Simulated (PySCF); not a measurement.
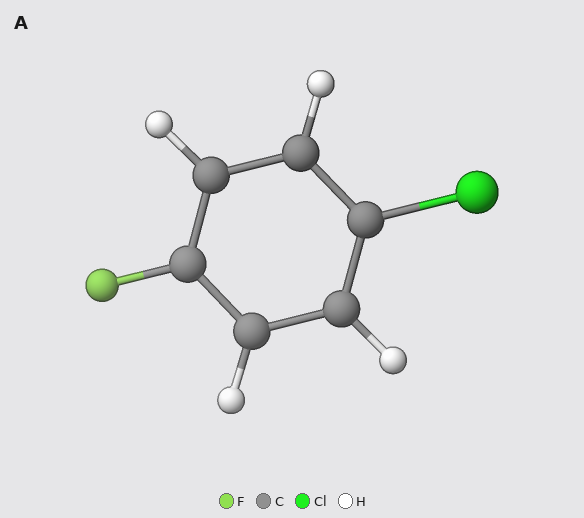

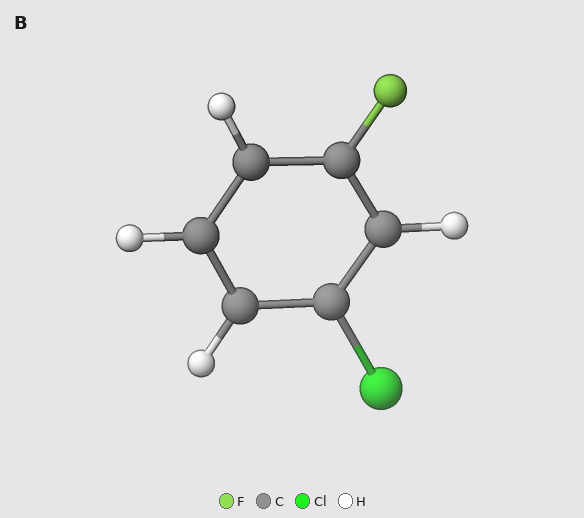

2 stationary structures of one formula. Geometries: PBE0-D3(BJ)/def2-SVP. Electronic energies: PBE0-D3(BJ)/def2-SVP (PySCF 2.14.0), without zero-point energy. No frequency run is at hand to confirm each as a minimum.

Are they conformers, stereoisomers or constitutional isomers?

They are constitutional isomers of C6H4ClF: A `Fc1ccc(Cl)cc1`, B `Fc1cccc(Cl)c1`.

Which is lowest in energy, and by how much?

B is lowest; A lies 0.013 eV above it.

Of two timed runs behind this (PBE0-D3(BJ)/def2-SVP geometry optimisation; inputs of 12 atoms), the shorter took 26 s of wall time and the longer 82 s, on one thread (processor not recorded).
